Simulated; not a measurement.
Run report: SiH5 (charge +1), geometry relaxation

The run: geometry relaxation of SiH5, charge +1, SMILES [H][H].[SiH3+]. Method and program: RKS r2SCAN-D4/def2-TZVPP.

Figures and captions count atoms from 1; the log counts them from 0 in places.

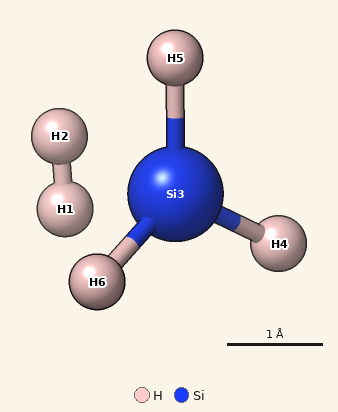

*The input geometry (ball-and-stick view, seen at a tilt; atoms are numbered from 1 in the order of the input).*

**Input**
```yaml
crystal:
  periodic: [false, false, false]
  atoms:
    - { symbol: H, position_ang: [-1.47612465, 1.11351221, -0.84527419] }
    - { symbol: H, position_ang: [-0.89322475, 1.61421818, -0.67277327] }
    - { symbol: Si, position_ang: [-0.19408419, 0.00202074, -0.08010404] }
    - { symbol: H, position_ang: [-0.1989871, -0.81060319, -1.30472907] }
    - { symbol: H, position_ang: [0.96123233, 0.87327369, 0.19082348] }
    - { symbol: H, position_ang: [-1.11111164, -0.32732163, 1.0198271] }
total_charge: 1
basis:
  gaussian: { orbitals: def2-TZVPP }
hamiltonian:
  xc: r2scan
  dispersion: d4
relax:
  f_tol: 0.002
  max_steps: 150
```

Launch command:
```bash
dft run input.yaml --threads 2 --pin off --max-ram 5120MiB --backend cpu --events-out ev --progress --plain --runs-dir out
```

**Output**
```
The last accepted step is kept in [file] (removed where the run ends without a failure and the disk answers)
Engine: dft, aarch64-unknown-linux-gnu
Functional definition: r2SCAN
  parameter k0 = 0.174
  parameter k1 = 0.065
  parameter a1 = 4.9479
  exchange = r2scan_x(k0 = k0, k1 = k1, a1 = a1)
  correlation = r2scan_c
583 factors; their error is unknown
mean field evaluation 1: about -7947.8963 eV, gradient 1.4e1 eV
mean field evaluation 2: about -7948.4341 eV, gradient 7.5e0 eV
mean field evaluation 4: about -7948.5689 eV, gradient 1.1e-1 eV
mean field evaluation 8: about -7948.5475 eV, gradient 2.6e-1 eV
mean field -7948.54758339 eV, -292.1037359706 hartree, gradient 6.1e-5 eV, S^2 0.000000; 0 other end points of the search recorded, 0 dependent functions left out
the calculation of the forces begins
reference -7948.54759434 eV, -292.1037363730 hartree; 9, 9 occupied and 103, 103 virtual orbitals, 583 factors
relax step   1: F+E_penalty+E_count = -7948.55535234 eV  Δ(F+E_penalty+E_count) = +0.000e0 eV  max|allowed force component| = 6.385e-2 eV/Å  Δτ_max = 0.0000 Å  (24 SCF iters, accepted)
these checks for a lower state are left out or cut short: starts, cluster_reference, orbital_swaps, neighbouring_geometries, increment
583 factors; their error is unknown
mean field evaluation 16: about -7948.5690 eV, gradient 5.4e-1 eV
mean field -7948.54791561 eV, -292.1037481794 hartree, gradient 2.5e-5 eV, S^2 0.000000; 0 other end points of the search recorded, 0 dependent functions left out
the calculation of the forces begins
reference -7948.54792656 eV, -292.1037485818 hartree; 9, 9 occupied and 103, 103 virtual orbitals, 583 factors
relax step   2: F+E_penalty+E_count = -7948.55567148 eV  Δ(F+E_penalty+E_count) = -3.191e-4 eV  max|allowed force component| = 1.157e-2 eV/Å  Δτ_max = 0.0045 Å  (27 SCF iters, accepted)
these checks for a lower state are left out or cut short: starts, cluster_reference, orbital_swaps, neighbouring_geometries, increment
583 factors; their error is unknown
mean field -7948.54797819 eV, -292.1037504790 hartree, gradient 2.5e-5 eV, S^2 0.000000; 0 other end points of the search recorded, 0 dependent functions left out
the calculation of the forces begins
reference -7948.54798913 eV, -292.1037508812 hartree; 9, 9 occupied and 103, 103 virtual orbitals, 583 factors
relax step   3: F+E_penalty+E_count = -7948.55572668 eV  Δ(F+E_penalty+E_count) = -5.521e-5 eV  max|allowed force component| = 2.671e-3 eV/Å  Δτ_max = 0.0034 Å  (28 SCF iters, accepted)
these checks for a lower state are left out or cut short: starts, cluster_reference, orbital_swaps, neighbouring_geometries, increment
583 factors; their error is unknown
mean field evaluation 32: about -7948.5479 eV, gradient 2.7e-1 eV
mean field -7948.54797925 eV, -292.1037505182 hartree, gradient 2.5e-5 eV, S^2 0.000000; 0 other end points of the search recorded, 0 dependent functions left out
the calculation of the forces begins
reference -7948.54799020 eV, -292.1037509204 hartree; 9, 9 occupied and 103, 103 virtual orbitals, 583 factors
relax step   4: F+E_penalty+E_count = -7948.55572769 eV  Δ(F+E_penalty+E_count) = -1.008e-6 eV  max|allowed force component| = 1.105e-3 eV/Å  Δτ_max = 0.0002 Å  (27 SCF iters, accepted)
```

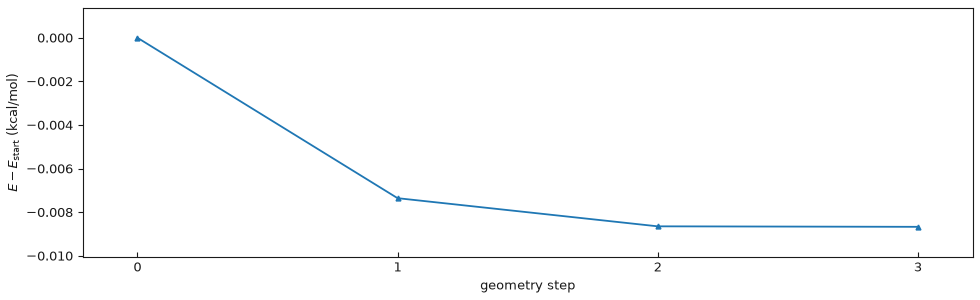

*Progress of the relaxation, step by step (the first geometry is step 0 here and step 1 in the log).*

The largest moves after the best rigid fit, 0.004 Å, are those of Si3 and H5. Largest moves by element: Si 0.004 Å, H 0.004 Å. Over 3 geometry steps the energy falls by 0.01 kcal/mol. The largest force component goes from 0.064 to 0.0011 eV/Å. (Atoms are counted from 1 in the order of the input.)

```
583 factors; their error is unknown
mean field -7948.54797925 eV, -292.1037505182 hartree, gradient 2.5e-5 eV, S^2 0.000000; 1 other end points of the search recorded, 0 dependent functions left out
the calculation of the forces begins
reference -7948.54799020 eV, -292.1037509204 hartree; 9, 9 occupied and 103, 103 virtual orbitals, 583 factors
Total energy: -7948.55573863 eV, -292.1040356702 hartree
Atom 0 at    -1.474350     1.114592    -0.844379 Å, force    -0.000934    -0.000339     0.000092 eV/Å
Atom 1 at    -0.891806     1.611848    -0.672287 Å, force     0.001105     0.000179     0.000055 eV/Å
Atom 2 at    -0.197269     0.004213    -0.081714 Å, force    -0.000551     0.000066    -0.000344 eV/Å
Atom 3 at    -0.197816    -0.810151    -1.302579 Å, force     0.000273    -0.000100    -0.000117 eV/Å
Atom 4 at     0.957784     0.872334     0.189696 Å, force     0.000118     0.000238     0.000090 eV/Å
Atom 5 at    -1.108844    -0.327736     1.019032 Å, force    -0.000012    -0.000044     0.000223 eV/Å
Dipole moment:    -0.159777     0.223322    -0.110551 e Å
```

**Trajectory as extended XYZ (Å, eV, eV/Å), 4 frames, from step=1 to step=4**
```
6
Properties=species:S:1:pos:R:3:forces:R:3 step=1 energy=-7948.55535
H    -1.4761    1.1135   -0.8453    0.0638   0.0430   0.0210
H    -0.8932    1.6142   -0.6728   -0.0477  -0.0599  -0.0115
Si   -0.1941    0.0020   -0.0801   -0.0329   0.0238  -0.0165
H    -0.1990   -0.8106   -1.3047    0.0090   0.0169   0.0379
H     0.9612    0.8733    0.1908   -0.0265  -0.0271  -0.0050
H    -1.1111   -0.3273    1.0198    0.0342   0.0033  -0.0259
6
Properties=species:S:1:pos:R:3:forces:R:3 step=2 energy=-7948.55567
H    -1.4754    1.1166   -0.8456    0.0029  -0.0037   0.0025
H    -0.8935    1.6146   -0.6733    0.0038  -0.0096   0.0031
Si   -0.1975    0.0044   -0.0818    0.0043  -0.0044   0.0024
H    -0.1969   -0.8121   -1.3020   -0.0033   0.0116   0.0065
H     0.9590    0.8712    0.1904   -0.0109  -0.0021  -0.0038
H    -1.1079   -0.3297    1.0201    0.0032   0.0082  -0.0108
6
Properties=species:S:1:pos:R:3:forces:R:3 step=3 energy=-7948.55573
H    -1.4742    1.1144   -0.8444   -0.0025  -0.0012  -0.0005
H    -0.8919    1.6118   -0.6722    0.0027   0.0013   0.0006
Si   -0.1971    0.0042   -0.0816   -0.0024   0.0007  -0.0011
H    -0.1979   -0.8100   -1.3026    0.0007  -0.0014  -0.0012
H     0.9578    0.8723    0.1897    0.0020   0.0013   0.0006
H    -1.1089   -0.3276    1.0189   -0.0005  -0.0007   0.0017
6
Properties=species:S:1:pos:R:3:forces:R:3 step=4 energy=-7948.55573
H    -1.4744    1.1146   -0.8444   -0.0009  -0.0003   0.0001
H    -0.8918    1.6118   -0.6723    0.0011   0.0002   0.0001
Si   -0.1973    0.0042   -0.0817   -0.0006   0.0001  -0.0003
H    -0.1978   -0.8102   -1.3026    0.0003  -0.0001  -0.0001
H     0.9578    0.8723    0.1897    0.0001   0.0002   0.0001
H    -1.1088   -0.3277    1.0190    0.0000   0.0000   0.0002
```

**Key numbers**

- outcome: converged
- total energy: −7948.5557 eV
- mean-field energy: −7948.5480 eV
- SCF solution under orbital rotations: stable
- largest force (length of the vector) at the end: 0.001 eV/Å
- hardware: 2 threads of Arm Neoverse N1, 98 GiB of memory available, shared host
- wall time: 11 s (CPU time 21 s)
- peak memory: 0.15 GiB
